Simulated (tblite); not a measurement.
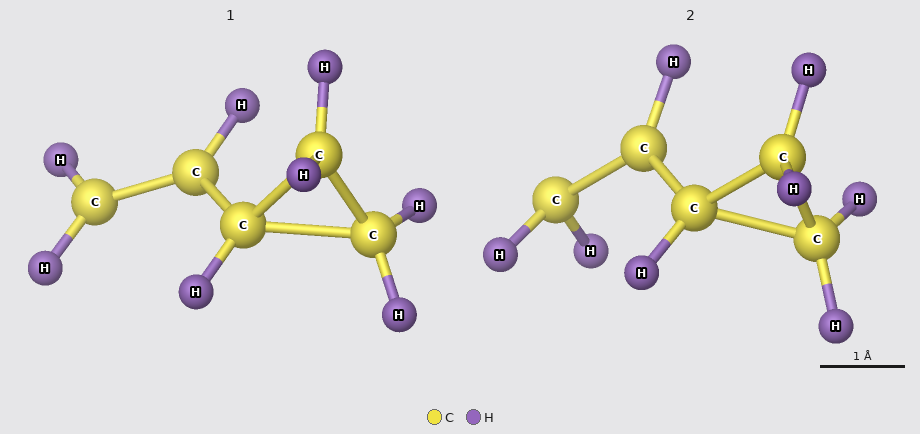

Two geometries of C₅H₈ (charge +1, multiplicity 2), drawn at one scale. One is the start of a relaxation, the other its converged end. The picture is a ball-and-stick view, seen from a free direction.

These are results of GFN2-xTB geometry optimisation, gas phase (tblite 0.8.0), not measurements. 

> Which one is relaxed?

Structure 1 is the relaxed one. After 75 geometry steps the energy has fallen by 167.9 kJ/mol. The largest move after the best rigid fit is that of an H atom, 1.39 Å. By element the largest moves are H 1.39 Å, C 0.35 Å. Some distances before and after: C–C 1.499 → 1.368 Å, C–C 1.517 → 1.446 Å, C–C 1.507 → 1.572 Å, C–C 1.529 → 1.572 Å. Bond angles that change, for instance: H–C–H 106.9° → 117.1°, C–C–H 111.8° → 121.8°, C–C–H 112.8° → 121.1°. Groups turn about C–C by about 30°. The run took 0.8 s on 1 thread of Intel(R) Xeon(R) Processor @ 2.50GHz, on a shared host.
